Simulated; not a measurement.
# Simulated STM of Fe monolayer on Co(0001), started antiferromagnetic, part 2 of 3

What would an STM show on Fe monolayer on Co(0001), started antiferromagnetic at several biases?

Plane-wave DFT, PBE, built-in PAW (the session's first sound run).

So far, work function, upper face (eV): step 2 (relaxation) 4.96.

In doubt: warnings of the run leave room for a lower electronic state, so energies may not be the lowest and differences between runs may mislead.

**3. Images and spectra**

This step: plane-wave DFT, PBE, built-in PAW; Tersoff-Hamann images.

In the Tersoff-Hamann model the current follows the density of the states between the Fermi level and the bias, at the tip's place. That density is a faint tail, so the mesh is dense, empty bands are added and converged tightly, and narrow windows give the spectrum.

Input file input.yaml:

```yaml
crystal:
  lattice:
    - [5.02, 0.0, 0.0]
    - [1.255, 2.1737237635, 0.0]
    - [0.0, 0.0, 25.14244]
  atoms:
    - { symbol: Co, position: [0.0, 0.0, 0.3380737908], spin: 1.7 }
    - { symbol: Co, position: [0.5, 0.0, 0.3380737908], spin: 1.7 }
    - { symbol: Co, position: [0.33333333, 0.66666667, 0.4190368954], spin: 1.7 }
    - { symbol: Co, position: [0.83333333, 0.66666667, 0.4190368954], spin: 1.7 }
    - { symbol: Co, position: [0.0010086245, -0.0006623084, 0.4996370944], spin: 1.7 }
    - { symbol: Co, position: [0.4984078056, 0.0019701814, 0.4990294723], spin: 1.7 }
    - { symbol: Co, position: [0.3367987988, 0.6635290454, 0.5792506711], spin: 1.7 }
    - { symbol: Co, position: [0.8325014297, 0.6677414127, 0.5782819103], spin: 1.7 }
    - { symbol: Fe, position: [0.0036441942, -0.0035322514, 0.6564964567], spin: 3.0 }
    - { symbol: Fe, position: [0.503404644, -0.0031256236, 0.6595628115], spin: -3.0 }
magnetization:
  spin_polarized: true
kpoints:
  mp_grid: { grid: [18, 30, 1] }
hamiltonian:
  xc: pbe
scf:
  occupations: { method: fermi_dirac, width: 0.05 }
  convergence: { dr2_threshold: 1.0e-09 }
  n_extra_bands: 22
efield:
  axis: 3
  dipole_correction: true
  ramp_position: 0.97
  ramp_width: 0.06
output:
  band_densities:
    - { e_range: [-0.2, 0] }
    - { e_range: [-0.7, 0] }
    - { e_range: [-1.5, 0] }
    - { e_range: [0, 0.2] }
    - { e_range: [0, 0.7] }
    - { e_range: [0, 1.5] }
    - { e_range: [-2.0, -1.8] }
    - { e_range: [-1.8, -1.6] }
    - { e_range: [-1.6, -1.4] }
    - { e_range: [-1.4, -1.2] }
    - { e_range: [-1.2, -1.0] }
    - { e_range: [-1.0, -0.8] }
    - { e_range: [-0.8, -0.6] }
    - { e_range: [-0.6, -0.4] }
    - { e_range: [-0.4, -0.2] }
    - { e_range: [0.2, 0.4] }
    - { e_range: [0.4, 0.6] }
    - { e_range: [0.6, 0.8] }
    - { e_range: [0.8, 1.0] }
    - { e_range: [1.0, 1.2] }
    - { e_range: [1.2, 1.4] }
    - { e_range: [1.4, 1.6] }
    - { e_range: [1.6, 1.8] }
    - { e_range: [1.8, 2.0] }
  band_residual_tolerance: 0.0001
  dos: { projected: true, e_range: [-5, 4] }
  write_potential: true
  write_density: true
  volumetric_format: npy
```

Launch:

```
$ dft run input.yaml --threads 4 --pin off --max-ram 12288MiB --backend cpu --events-out ev --progress --plain --runs-dir out
```

Numbers of over 12 decimals in the logs are rounded to 6 here.

The program printed:

```text
Warning: the band count 106 (scf.n_extra_bands) hosts the net moment |M| = 13.6000 μB (N_el = 168) but caps the reachable moment at 2·n_bands − N_el = 44.0000 μB, below the 113 bands that the automatic rule leaves for it — a moment growing past the seed, or the majority channel's smearing tail, pins there with fewer empty majority states than that count leaves; raise or omit scf.n_extra_bands unless the cap is intended
[...]
Crystal: 10 atoms, lattice volume = 274.357 Å³
Basis set: ecut = 420 eV, 5391 PW (Γ)
Bands: 106, of which v1, the nominal top of the filled ones, is band 84 counted from 1 (83 counted from 0)
Symmetry: 1 space group operations
k-points: 272 of 540 (time reversal used)
[...]
Starting moments: Σ|m| = 19.6 μB on 10 of 10 sites
[...]
SCF iter   1: F=—  HF=-49962.872922 eV  |F-HF|=—  |Δ(HF+E_count)|=         —  Δρ=5.49e-2 (↑2.81e-2 ↓5.49e-2)  dr2=1.58e1  dr2_m=2.44e0  M=13.496 μB ∫|m|=18.986 μB  β_m=1.00  ethr=3.10e-3  p=0.000 e·Å  D=2.00e-6 V/Å  ΔV_dip=-0.00 eV  dr2_dipole=1.79e-1  V_vac-E_F(+/−)=7.48/7.48 eV  ⟨swp⟩=9.1  Hψ=270852  notcnv=0  defer=889
[...]
SCF iter  20: F=-49966.626586 eV  HF=-49966.626586 eV  |F-HF|=4.87e-10  |Δ(HF+E_count)|=  5.09e-11  Δρ=1.66e-7 (↑9.63e-8 ↓1.66e-7)  dr2=2.13e-10  dr2_m=9.24e-12  M=12.700 μB ∫|m|=19.004 μB  ethr=1.00e-12  p=0.001 e·Å  D=8.72e-4 V/Å  ΔV_dip=-0.02 eV  dr2_dipole=3.04e-12  V_vac-E_F(+/−)=4.97/4.99 eV  ⟨swp⟩=14.2  Hψ=213792  notcnv=0
SCF 1 converged in 20 iterations: F = -49966.626586 eV  dr2 = 2.13e-10
[...]
WARN: The input density's exchange-correlation potential varies sharply where the density is thin. Do not read a vacuum level from v_tot or v_xc, or from such a field of the output density. On a cell that repeats whose density bears no net charge and no dipole along the vacuum's axis use v_es (v_loc + v_h of the components); under efield.dipole_correction with no amplitude use v_es + v_field, which holds any external [...]
NSCF: frozen V_eff on 158 k-points
efield: sawtooth ramp at fractional position 0.9700 (kept from the solve that this one continues, or follows in the run), width 0.0600; the density the first Hamiltonian is built on has a dipole p = 0.001 e·Å; the dipole correction subtracts the counter field D = 8.72e-4 V/Å, which shifts the + side's vacuum level by -0.02 eV against the − side's; the planar-averaged density in the ramp window peaks in size at 1.4e-5 e/Å³
SCF converged after 20 iterations
Magnetization: 12.6996 μB (90.3498 up, 77.6502 down)
Absolute magnetization: 19.0081 μB (∫|ρ↑−ρ↓|, with the PAW one-centre terms)
[...]
Per-site moments (μB) at R_I (Å): [(1.814364, 1.030734), (1.817737, 1.030734), (1.742189, 1.021521), (1.738879, 1.024222), (1.688828, 1.012168), (1.661701, 1.017135), (1.392271, 0.999385), (1.477856, 1.009987), (2.283959, 0.999385), (-2.353816, 1.025184)]
Free energy (F): -49966.626586 eV
[...]
Internal energy: -49966.525896 eV  (E = F + TS)
E sigma→0 (E₀):  -49966.576241 eV
Entropy (-TS):   -0.100691 eV (-10.069 meV/atom)
Fermi energy:    4.581326 eV
Dipole field:    D = 0.000870 V/Å  (p = 0.001319 e·Å, saw-weighted, corrected)
Work function:   Φ+ = 4.9683 eV   Φ− = 4.9901 eV
[...]
--- Band table (eV; the first three rows and the last of 544) ---
  k-point 0 ↑: bands = [... 80 lower, 3.5647, 3.6003, 3.6532, 3.7213, 3.8321, 3.8371, 3.9174, 3.9272, ... 18 higher]
  k-point 1 ↑: bands = [... 80 lower, 3.4971, 3.5928, 3.6371, 3.7004, 3.7909, 3.8120, 3.8606, 3.8966, ... 18 higher]
  k-point 2 ↑: bands = [... 80 lower, 3.4637, 3.5449, 3.5877, 3.6133, 3.6828, 3.7662, 3.7908, 3.8954, ... 18 higher]
  k-point 271 ↓: bands = [... 80 lower, 5.0448, 5.2709, 5.3171, 5.4750, 5.5796, 5.7451, 5.7563, 5.8109, ... 18 higher]
--- Band densities, each state counted as filled ---
  window                                       electrons  max residual (eV)  cut levels
  e_range: [-0.2, 0]                 0.827778 + 1.792593             3.3e-6           0
  e_range: [-0.7, 0]                 3.827778 + 6.829630             3.3e-6           0
  e_range: [-1.5, 0]               13.792593 + 16.518519             3.3e-6           0
  e_range: [0, 0.2]                  0.651852 + 1.424074             1.1e-5           0
  e_range: [0, 0.7]                  2.881481 + 5.900000             4.7e-5           0
  e_range: [0, 1.5]                 4.853704 + 15.631481             4.9e-5           0
  e_range: [-2, -1.8]                2.264815 + 1.153704             2.8e-6           0
  e_range: [-1.8, -1.6]              2.250000 + 1.307407             2.8e-6           0
  e_range: [-1.6, -1.4]              2.279630 + 1.866667             2.8e-6           0
  e_range: [-1.4, -1.2]              2.016667 + 2.101852             2.7e-6           0
  e_range: [-1.2, -1]                2.855556 + 2.329630             2.7e-6           0
  e_range: [-1, -0.8]                2.764815 + 2.948148             2.8e-6           0
  e_range: [-0.8, -0.6]              2.342593 + 2.294444             2.7e-6           0
  e_range: [-0.6, -0.4]              0.887037 + 2.262963             2.8e-6           0
  e_range: [-0.4, -0.2]              1.040741 + 1.783333             2.8e-6           0
  e_range: [0.2, 0.4]                0.812963 + 1.755556             1.2e-5           0
  e_range: [0.4, 0.6]                1.064815 + 1.722222             4.7e-5           0
  e_range: [0.6, 0.8]                0.577778 + 2.287037             4.7e-5           0
  e_range: [0.8, 1]                  0.566667 + 2.735185             4.3e-5           0
  e_range: [1, 1.2]                  0.587037 + 3.577778             4.9e-5           0
  e_range: [1.2, 1.4]                0.444444 + 1.720370             4.0e-5           0
  e_range: [1.4, 1.6]                0.333333 + 0.750000             3.4e-5           0
  e_range: [1.6, 1.8]                0.420370 + 0.557407             4.6e-5           0
  e_range: [1.8, 2]                  0.298148 + 0.451852             4.0e-5           0
```

Run time: 28 min. Hardware: 4 threads of Arm Neoverse V1, shared host; peak memory 8.6 GiB; 1.9 h of CPU time.

Numbers from this step:

| Quantity | Value |
| --- | --- |
| energy at zero smearing | -49966.5762 eV |
| total moment | 12.70 μB |
| work function, upper face | 4.968 eV |
| work function, lower face | 4.990 eV |
| dipole along the normal | 0.001319 e·Å |
| decay constant at -0.2 V | 1.158 Å⁻¹ |
| decay constant at -0.7 V | 1.196 Å⁻¹ |
| decay constant at -1.5 V | 1.234 Å⁻¹ |
| decay constant at +0.2 V | 1.125 Å⁻¹ |
| decay constant at +0.7 V | 1.129 Å⁻¹ |
| decay constant at +1.5 V | 1.079 Å⁻¹ |
| step between the vacuum levels | -0.02186 eV |

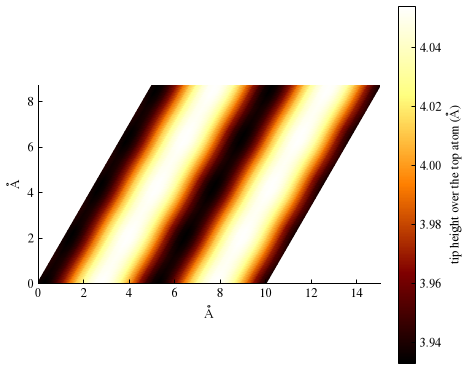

Tip height over the top atom over a1 and a2. Constant current at the density 8.315e-06 e/Å^3, sample bias +0.2 V. The cell is repeated, with its origin at the lower left corner.

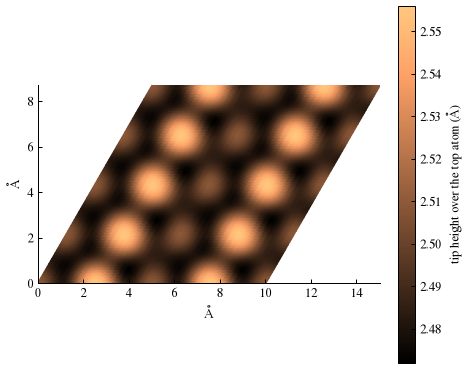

Tip height over the top atom over a1 and a2. Constant current at the density 2.091e-03 e/Å^3, sample bias +1.5 V. The cell is repeated, with its origin at the lower left corner.

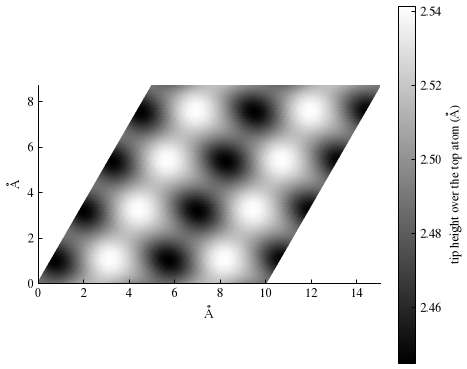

Tip height over the top atom over a1 and a2. Constant current at the density 1.043e-03 e/Å^3, sample bias -0.7 V, tip polarisation 0.4 along the up spin. The cell is repeated, with its origin at the lower left corner.

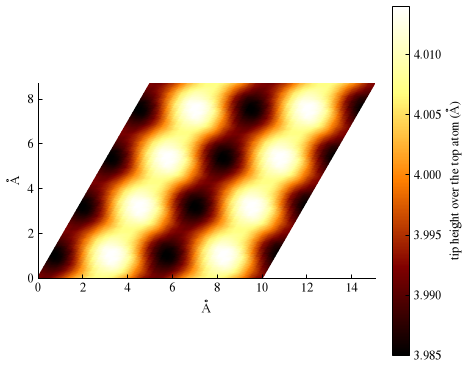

Tip height over the top atom over a1 and a2. Constant current at the density 3.087e-05 e/Å^3, sample bias -0.7 V, tip polarisation 0.4 along the up spin. The cell is repeated, with its origin at the lower left corner.

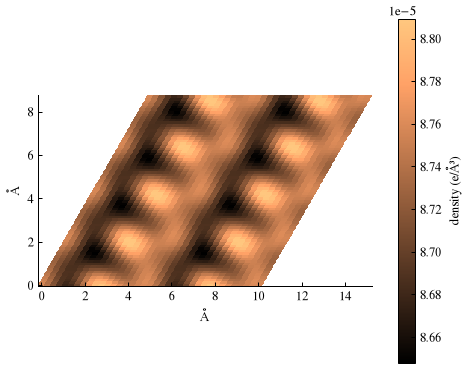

Density over a1 and a2. Constant height 4 Å over the top atom, sample bias +1.5 V. The cell is repeated, with its origin at the lower left corner.

Table of local density of states 4 A over the top atom by energy, zero at the Fermi level; values in e/(Å³ eV):

```
energy (eV)  mean over the cell  over the first top atom  over the second top atom  over Fe (atom 9)  over Co (atom 7)
      -1.90              6.9e-6                   6.2e-6                    7.2e-6            6.2e-6            7.8e-6
      -1.70              7.5e-6                   6.6e-6                    8.0e-6            6.6e-6            8.0e-6
      -1.50              1.3e-5                   1.2e-5                    1.3e-5            1.2e-5            1.4e-5
      -1.30              1.8e-5                   2.1e-5                    1.5e-5            2.1e-5            1.7e-5
      -1.10              4.0e-5                   4.7e-5                    3.3e-5            4.7e-5            3.8e-5
      -0.90              3.3e-5                   3.5e-5                    3.0e-5            3.5e-5            3.1e-5
      -0.70              3.2e-5                   2.7e-5                    3.6e-5            2.7e-5            3.4e-5
      -0.50              5.5e-5                   4.8e-5                    6.1e-5            4.8e-5            5.8e-5
      -0.30              6.7e-5                   6.3e-5                    7.0e-5            6.3e-5            6.8e-5
      -0.10              4.4e-5                   4.0e-5                    4.7e-5            4.0e-5            4.5e-5
       0.10              4.2e-5                   3.6e-5                    4.7e-5            3.6e-5            4.2e-5
       0.30              4.9e-5                   4.0e-5                    5.8e-5            4.0e-5            5.3e-5
       0.50              4.2e-5                   3.2e-5                    5.3e-5            3.2e-5            4.6e-5
       0.70              4.6e-5                   4.3e-5                    4.9e-5            4.3e-5            4.5e-5
       0.90              8.0e-5                   9.3e-5                    6.9e-5            9.3e-5            7.4e-5
       1.10              6.0e-5                   7.0e-5                    5.1e-5            7.0e-5            5.5e-5
       1.30              8.2e-5                   8.7e-5                    7.8e-5            8.7e-5            8.1e-5
       1.50              8.9e-5                   8.8e-5                    9.0e-5            8.8e-5            9.0e-5
       1.70              1.2e-4                   1.2e-4                    1.3e-4            1.2e-4            1.2e-4
       1.90              1.5e-4                   1.5e-4                    1.5e-4            1.5e-4            1.5e-4
```

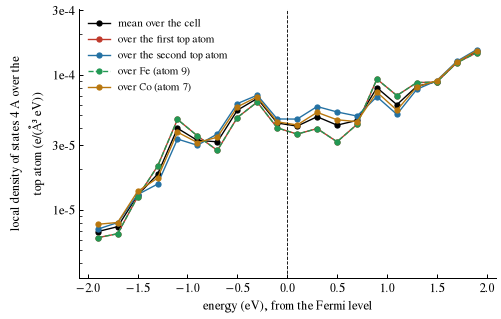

Local density of states 4 A over the top atom against energy.

Spin polarisation of the vacuum states at 4 A against energy, zero at the Fermi level:

```
energy (eV)  mean over the cell  over the first top atom  over the second top atom  over Fe (atom 9)  over Co (atom 7)
      -1.90              0.0805                    0.278                   -0.0819             0.278           0.00579
      -1.70               0.139                    0.361                   -0.0343             0.361            0.0533
      -1.50               0.287                    0.496                    0.0810             0.496             0.236
      -1.30               0.278                    0.556                   -0.0977             0.556             0.119
      -1.10               0.471                    0.656                     0.220             0.656             0.341
      -0.90               0.231                    0.471                   -0.0464             0.471             0.104
      -0.70              -0.296                   0.0381                    -0.542            0.0381            -0.464
      -0.50              -0.452                   -0.244                    -0.616            -0.244            -0.522
      -0.30              -0.411                   -0.252                    -0.557            -0.252            -0.450
      -0.10              -0.194                   -0.146                    -0.240            -0.146            -0.183
       0.10              0.0568                   0.0704                    0.0512            0.0704             0.111
       0.30               0.341                    0.242                     0.420             0.242             0.401
       0.50               0.368                    0.164                     0.498             0.164             0.445
       0.70               0.104                   -0.152                     0.333            -0.152             0.272
       0.90              -0.448                   -0.670                    -0.148            -0.670            -0.304
       1.10              -0.208                   -0.389                    0.0384            -0.389           -0.0773
       1.30               0.156                 -0.00436                     0.327          -0.00436             0.226
       1.50               0.249                    0.200                     0.289             0.200             0.279
       1.70              0.0387                   0.0107                    0.0657            0.0107            0.0630
       1.90              0.0708                   0.0505                    0.0890            0.0505            0.0796
```

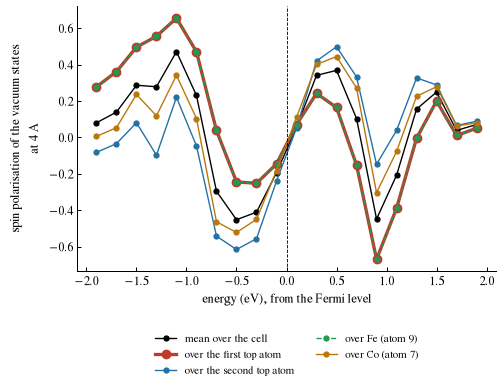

Spin polarisation of the vacuum states at 4 A, plotted against energy.

States from 0 to 0.2 eV. The planar mean of the window's density by height over the top atom:

| height over the top atom (Å) | planar mean of the window's density (e/Å³) |
| --- | --- |
| 1.50 | 0.00178 |
| 1.75 | 0.00108 |
| 2.00 | 6.4e-4 |
| 2.25 | 3.8e-4 |
| 2.50 | 2.2e-4 |
| 2.75 | 1.3e-4 |
| 3.00 | 7.6e-5 |
| 3.25 | 4.4e-5 |
| 3.50 | 2.5e-5 |
| 3.75 | 1.5e-5 |
| 4.00 | 8.3e-6 |
| 4.25 | 4.7e-6 |
| 4.50 | 2.7e-6 |
| 4.75 | 1.5e-6 |
| 5.00 | 8.5e-7 |
| 5.25 | 4.7e-7 |
| 5.50 | 2.7e-7 |
| 5.75 | 1.5e-7 |
| 6.00 | 8.3e-8 |
| 6.25 | 4.6e-8 |
| 6.50 | 2.6e-8 |
| 6.75 | 1.4e-8 |
| 7.00 | 8.0e-9 |

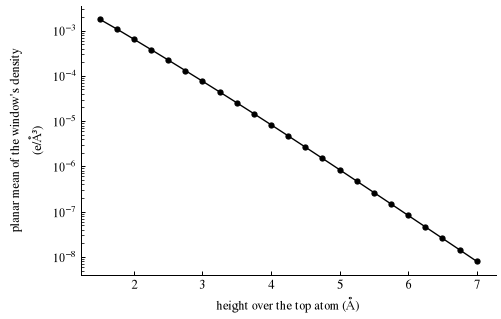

Planar mean of the window's density, plotted against height over the top atom.

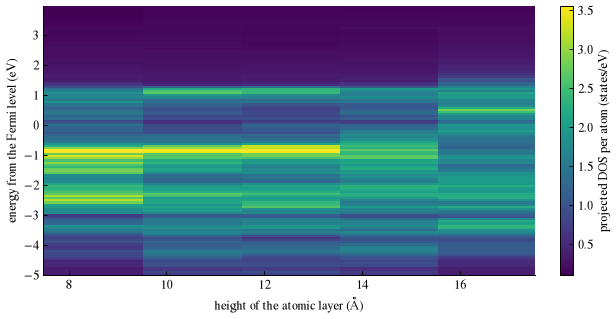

Projected DOS per atom over height of the atomic layer and energy from the Fermi level. Layers: Co2 Co2 Co2 Co2 Fe2 from below.

Site moment by atom:

| atom | site moment (μB) |
| --- | --- |
| Co1 | 1.81 |
| Co2 | 1.82 |
| Co3 | 1.74 |
| Co4 | 1.74 |
| Co5 | 1.69 |
| Co6 | 1.66 |
| Co7 | 1.39 |
| Co8 | 1.48 |
| Fe9 | 2.28 |
| Fe10 | -2.35 |

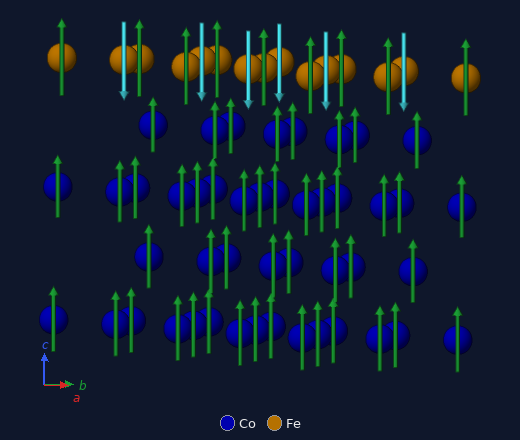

Site moment as arrows, the longest 2.35 μB. Up and down stand for the sign. Arrows give size and sign along the axis of quantisation, drawn up and down the page. The two directions have two colours. 2×2×1 cells are drawn. Some periodic images of atoms are drawn too.

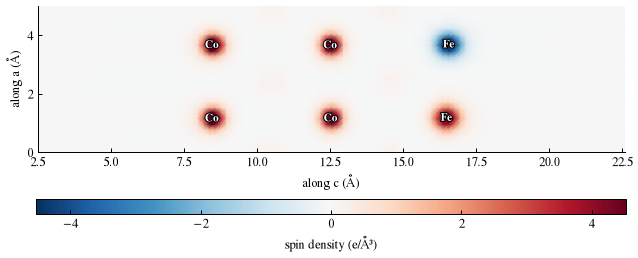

Spin density in the ca plane at fractional y = 0.000, with atoms of Co and Fe within 0.2 Å of it. The map starts off the cell's origin, so that atoms lie inside it. The far vacuum is left out of the map.

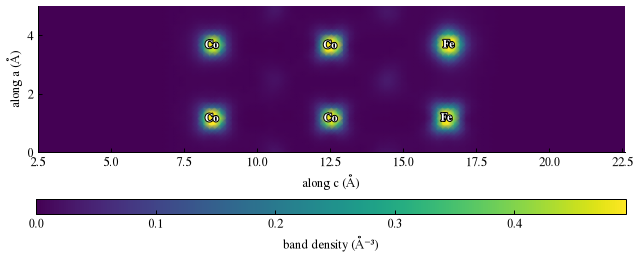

Band density in the ca plane at fractional y = 0.000, with atoms of Co and Fe within 0.2 Å of it. The map starts off the cell's origin, so that atoms lie inside it. The far vacuum is left out of the map.

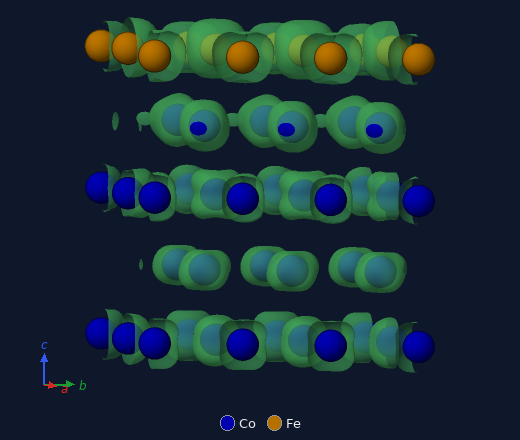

Surface of band density = 0.026 Å⁻³, which holds about 70 % of the integral of its size. 1×3×1 cells are drawn.

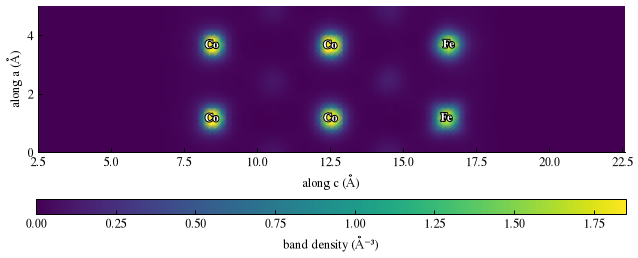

Band density in the ca plane at fractional y = 0.000, with atoms of Co and Fe within 0.2 Å of it. The map starts off the cell's origin, so that atoms lie inside it. The far vacuum is left out of the map.

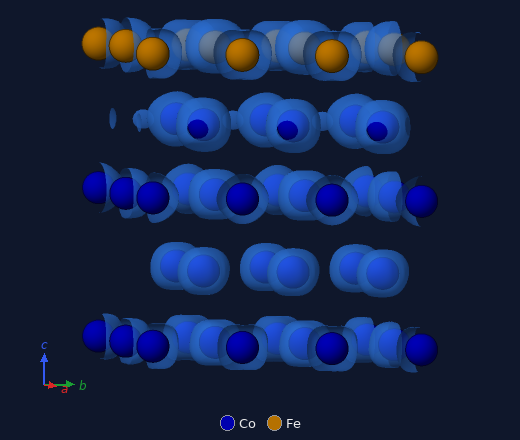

Surface of band density = 0.11 Å⁻³, which holds about 70 % of the integral of its size. 1×3×1 cells are drawn.

By hand: a state at energy E under a flat barrier decays with κ = 0.512 √(barrier in eV) Å⁻¹. For the window at +0.2 V the mean barrier is 4.97 − (+0.10) = 4.87 eV, so κ = 1.13 Å⁻¹ for states at the zone centre; the fit gives 1.13 Å⁻¹. The two agree.

Over the biases and setpoints the corrugation runs from 0.0087 to 0.41 Å.

(Continued in part 3 of 3.)

[Logs are printed without paths, hosts, clocks, repeated set-up lines and the standing remarks that a program may print on its own settings, such as how far it seeks lower states.]

[Hosts, paths, dates, database ids (printed as entryN), source tags and the programs' standing remarks are cut or masked in the printed files.]
